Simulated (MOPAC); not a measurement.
# C3H3F3 (SMILES FCC=C(F)F): RM1

What is the adiabatic ionisation energy of C3H3F3 at RM1? 

Program for the calculation: MOPAC 23.2.5.

6 further runs of the same task are left out: 2 that didn't finish, 4 set aside as unsound or not needed.

### 1 The system as given

C3H3F3: 9 atoms, total charge 0, spin state singlet. SMILES: `FCC=C(F)F`. All atoms were displaced at random from a relaxed shape. This is a higher conformer, about 10 kJ/mol above the lowest found by a separate search. The run starts from this shape.

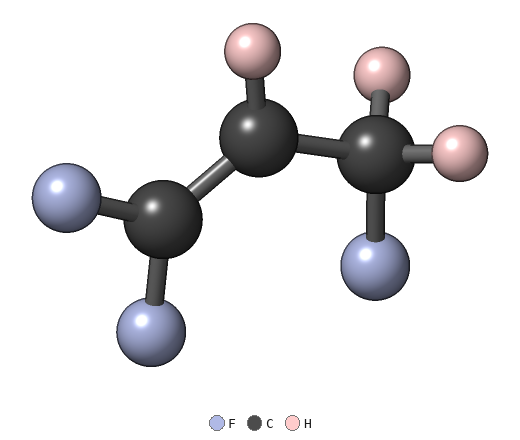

The structure, seen from a chosen angle (fluorine light blue, carbon dark grey, hydrogen pink).

### 2 A structure relaxation at RM1

calc.mop reads:

```
RM1 GNORM=0.05 DISP MULLIK CYCLES=300 GRADIENTS EF AUX(PRECISION=9) THREADS=1
C3H3F3

F     -1.042138 +1    -1.204801 +1    -0.992695 +1
C     -0.843245 +1    -0.798060 +1     0.311014 +1
C      0.214091 +1     0.270222 +1     0.440554 +1
C      0.886962 +1     0.861775 +1    -0.547052 +1
F      0.765250 +1     0.634297 +1    -1.843276 +1
F      1.764653 +1     1.802450 +1    -0.339369 +1
H     -0.529814 +1    -1.684229 +1     0.890516 +1
H     -1.779443 +1    -0.444351 +1     0.702596 +1
H      0.435640 +1     0.607102 +1     1.435430 +1
```

Run with:

```bash
mopac calc.mop
```

calc.out:

```text
MOPAC v23.2.5
RM1 CALCULATION RESULTS
[...]
 *  GNORM      - EXIT WHEN GRADIENT NORM DROPS BELOW 0.050
[...]
           Empirical Formula: C3 H3 F3  =     9 atoms
      MOLECULAR POINT GROUP   :   Cs
[...]
 CYCLE:     1 TIME:   0.000 TIME LEFT:  2.00D  GRAD.:    99.572 HEAT: -129.3234
[...]
 CYCLE:    31 TIME:   0.000 TIME LEFT:  2.00D  GRAD.:     0.036 HEAT: -132.2972
[...]
     SCF FIELD WAS ACHIEVED
[...]
                              SUM =       -132.29716 KCAL/MOL = FINAL HEAT OF FORMATION
          TOTAL ENERGY            =      -1880.47511 EV
          ELECTRONIC ENERGY       =      -5137.85702 EV
          CORE-CORE REPULSION     =       3257.38192 EV
          COSMO AREA              =        111.82 SQUARE ANGSTROMS
          COSMO VOLUME            =         96.65 CUBIC ANGSTROMS
          GRADIENT NORM           =          0.03554          =       0.01185 PER ATOM
          IONIZATION POTENTIAL    =         10.298725 EV
          HOMO LUMO ENERGIES (EV) =        -10.299  0.248
          NO. OF FILLED LEVELS    =         18
          MOLECULAR WEIGHT        =         96.0519         POINT GROUP:  Cs
[...]
                             CARTESIAN COORDINATES
   1    F       -0.971482240    -1.122118634    -1.015307393
   2    C       -0.824797124    -0.799362273     0.287764659
   3    C        0.200518919     0.273273795     0.492239616
   4    C        0.859690220     0.850086857    -0.521705683
   5    F        0.724287537     0.583670846    -1.804335278
   6    F        1.771183499     1.797768694    -0.407458562
   7    H       -0.535007508    -1.714539627     0.854146775
   8    H       -1.809410770    -0.463948297     0.688372189
   9    H        0.390844786     0.572467952     1.525087786
           Empirical Formula: C3 H3 F3  =     9 atoms
      MOLECULAR POINT GROUP   :   Cs
[...]
              NET ATOMIC CHARGES AND DIPOLE CONTRIBUTIONS
  ATOM NO.   TYPE          CHARGE      No. of ELECS.   s-Pop       p-Pop
    1          F          -0.216993        7.2170     1.91663     5.30037
    2          C           0.183682        3.8163     1.14473     2.67159
    3          C          -0.345426        4.3454     1.19767     3.14775
    4          C           0.396310        3.6037     1.13292     2.47077
    5          F          -0.147947        7.1479     1.90846     5.23949
    6          F          -0.162484        7.1625     1.90925     5.25323
    7          H           0.066035        0.9340     0.93397
    8          H           0.065998        0.9340     0.93400
    9          H           0.160825        0.8392     0.83918
 DIPOLE           X         Y         Z       TOTAL
 POINT-CHG.    -0.750    -0.437     2.770     2.903
 HYBRID         0.228     0.208    -0.239     0.390
 SUM           -0.521    -0.230     2.531     2.594
[...]
 * JOB ENDED NORMALLY *
[...]
```

It took 0.06 s on 1 thread of Intel Xeon 6975P-C (Granite Rapids), shared host.

The path in brief:

```
step  energy from the first frame kept (eV)  largest force (eV/Å)
   0                                 0.0000                2.5015
   2                                -0.0858                0.7743
   4                                -0.1001                0.4224
   6                                -0.1063                0.8700
   8                                -0.1132                0.5647
  10                                -0.1195                0.1201
  12                                -0.1247                0.2580
  14                                -0.1278                0.0730
  16                                -0.1288                0.0687
  18                                -0.1289                0.0105
  20                                -0.1289                0.0096
  22                                -0.1289                0.0086
  24                                -0.1289                0.0065
  26                                -0.1290                0.0051
  28                                -0.1290                0.0025
  30                                -0.1290                0.0008
```

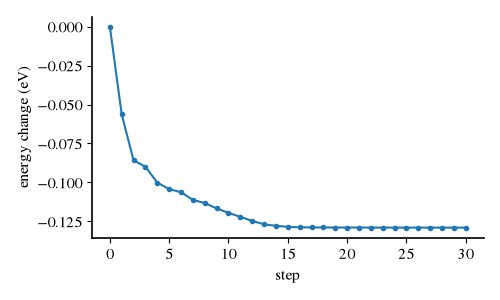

Energy along the run.

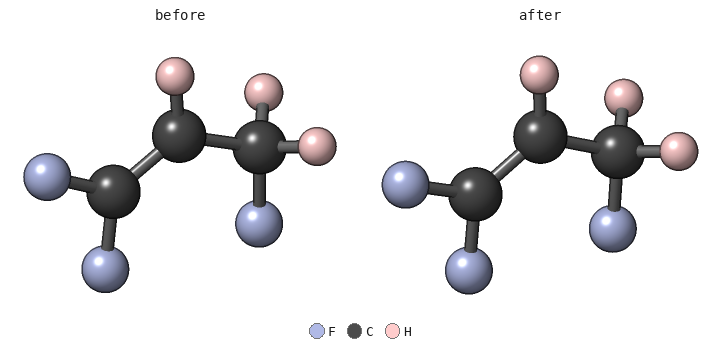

Before and after, at one scale.

After the run. Bond lengths: F1–C2 1.350 Å, C2–C3 1.498 Å, C3–C4 1.340 Å, C4–F5 1.317 Å, C4–F6 1.320 Å, C2–H7 1.115 Å, C2–H8 1.115 Å, C3–H9 1.092 Å. Some angles: F1–C2–C3 112.2°, C2–C3–C4 122.8°, C3–C4–F5 126.8°, C3–C4–F6 125.7°, F5–C4–F6 107.5°, F1–C2–H7 108.8°, F1–C2–H8 108.8°, C3–C2–H7 109.9°, C3–C2–H8 109.9°, C2–C3–H9 116.4°.

### 3 The doublet cation: a geometry optimisation at RM1

run.mop reads:

```
RM1 DISP GNORM=0.05 CHARGE=1 CYCLES=300 DOUBLET AUX(PRECISION=9) THREADS=1
RM1 optimise

F     -0.971482 +1    -1.122119 +1    -1.015307 +1
C     -0.824797 +1    -0.799362 +1     0.287765 +1
C      0.200519 +1     0.273274 +1     0.492240 +1
C      0.859690 +1     0.850087 +1    -0.521706 +1
F      0.724288 +1     0.583671 +1    -1.804335 +1
F      1.771183 +1     1.797769 +1    -0.407459 +1
H     -0.535008 +1    -1.714540 +1     0.854147 +1
H     -1.809411 +1    -0.463948 +1     0.688372 +1
H      0.390845 +1     0.572468 +1     1.525088 +1
```

Run with:

```bash
mopac run.mop
```

run.out (excerpt; [...] marks lines left out):

```text
MOPAC v23.2.5
RM1 CALCULATION RESULTS
[...]
 *  GNORM      - EXIT WHEN GRADIENT NORM DROPS BELOW 0.050
[...]
           Empirical Formula: C3 H3 F3  =     9 atoms
      MOLECULAR POINT GROUP   :   Cs
[...]
 CYCLE:     1 TIME:   0.004 TIME LEFT:  2.00D  GRAD.:   221.203 HEAT:  98.08228
[...]
 CYCLE:    37 TIME:   0.004 TIME LEFT:  2.00D  GRAD.:     0.039 HEAT:  91.02662
[...]
     SCF FIELD WAS ACHIEVED
[...]
                              SUM =         91.02662 KCAL/MOL = FINAL HEAT OF FORMATION
          TOTAL ENERGY            =      -1870.79087 EV
          ELECTRONIC ENERGY       =      -5128.87750 EV
          CORE-CORE REPULSION     =       3258.08663 EV
          COSMO AREA              =        111.56 SQUARE ANGSTROMS
          COSMO VOLUME            =         96.52 CUBIC ANGSTROMS
          GRADIENT NORM           =          0.03853          =       0.01284 PER ATOM
          IONIZATION POTENTIAL    =         16.919574 EV
          ALPHA SOMO LUMO (EV)    =        -16.920 -7.672
          BETA  SOMO LUMO (EV)    =        -18.231 -9.069
          NO. OF ALPHA ELECTRONS  =         18
          NO. OF BETA  ELECTRONS  =         17
          MOLECULAR WEIGHT        =         96.0519         POINT GROUP:  Cs
[...]
                             CARTESIAN COORDINATES
[...]
              NET ATOMIC CHARGES AND DIPOLE CONTRIBUTIONS
  ATOM NO.   TYPE          CHARGE      No. of ELECS.   s-Pop       p-Pop
    1          F          -0.164107        7.1641     1.91723     5.24687
    2          C           0.082214        3.9178     1.16177     2.75601
    3          C          -0.064865        4.0649     1.26512     2.79974
    4          C           0.630557        3.3694     1.18515     2.18429
    5          F          -0.027896        7.0279     1.90486     5.12304
    6          F          -0.040752        7.0408     1.90532     5.13543
    7          H           0.181861        0.8181     0.81814
    8          H           0.181880        0.8181     0.81812
    9          H           0.221108        0.7789     0.77889
 DIPOLE           X         Y         Z       TOTAL
 POINT-CHG.    -0.562     0.005     5.208     5.238
 HYBRID         0.379     0.347    -0.406     0.655
 SUM           -0.183     0.352     4.802     4.818
[...]
                    (S**2)  =    0.754039
[...]
 * JOB ENDED NORMALLY *
[...]
```

It took 0.08 s on 1 thread of Intel Xeon 6975P-C (Granite Rapids), shared host.

Step by step:

```
step  energy from the first frame kept (eV)  largest force (eV/Å)
   0                                 0.0000                7.4744
   2                                -0.2529                2.2203
   4                                -0.2804                1.3839
   6                                -0.3000                0.4252
   8                                -0.3013                0.3898
  10                                -0.3044                0.1406
  12                                -0.3052                0.1060
  14                                -0.3057                0.0270
  16                                -0.3058                0.0166
  18                                -0.3059                0.0126
  20                                -0.3059                0.0042
  22                                -0.3059                0.0033
  24                                -0.3059                0.0050
  26                                -0.3059                0.0038
  28                                -0.3059                0.0126
  30                                -0.3060                0.0040
  32                                -0.3060                0.0015
  34                                -0.3060                0.0014
  36                                -0.3060                0.0009
```

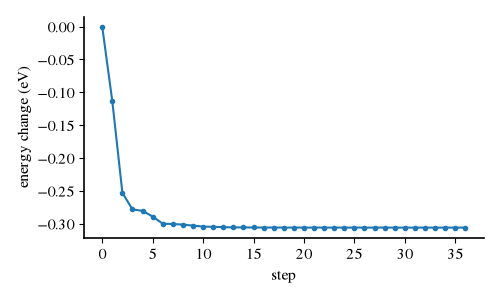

Energy along the run.

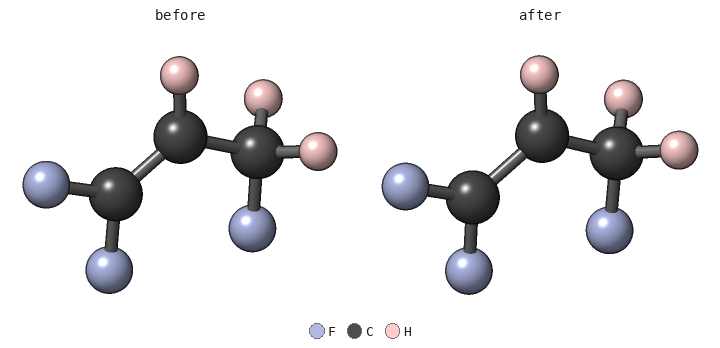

Before and after, at one scale.

After the run. Bond lengths: F1–C2 1.345 Å, C2–C3 1.477 Å, C3–C4 1.436 Å, C4–F5 1.292 Å, C4–F6 1.293 Å, C2–H7 1.130 Å, C2–H8 1.130 Å, C3–H9 1.104 Å. Some angles: F1–C2–C3 112.1°, C2–C3–C4 120.8°, C3–C4–F5 124.9°, C3–C4–F6 124.3°, F5–C4–F6 110.9°, F1–C2–H7 110.6°, F1–C2–H8 110.6°, C3–C2–H7 109.7°, C3–C2–H8 109.6°, C2–C3–H9 119.9°.

### 4 Summary of results

At RM1:

```
                                                               quantity            value
                                    run 1, RM1: total energy at the end     -69.10619 Eh
                                              run 1, RM1: dipole moment           2.59 D
                                                run 1, RM1: HOMO energy        -10.30 eV
                                                run 1, RM1: LUMO energy          0.25 eV
                                              run 1, RM1: HOMO–LUMO gap         10.55 eV
                                          run 1, RM1: heat of formation  -132.3 kcal/mol
                                doublet cation: total energy at the end     -68.75030 Eh
                             doublet cation: HOMO energy (over α and β)        -16.92 eV
                             doublet cation: LUMO energy (over α and β)         -9.07 eV
                                      doublet cation: heat of formation    91.0 kcal/mol
                                                   doublet cation: ⟨S²⟩            0.754
adiabatic ionisation energy (to the doublet cation, no zero-point term)         9.684 eV
```

**Reading.** The adiabatic ionisation energy (to the doublet cation, no zero-point term) is 9.68 eV (934 kJ/mol). The optimisation (run 1, RM1) took 30 steps and changed the energy by -0.129 eV. Mulliken charges (run 1, RM1) run from -0.40 on C3 to +0.42 on C4. The optimisation (doublet cation) took 36 steps and changed the energy by -0.306 eV.
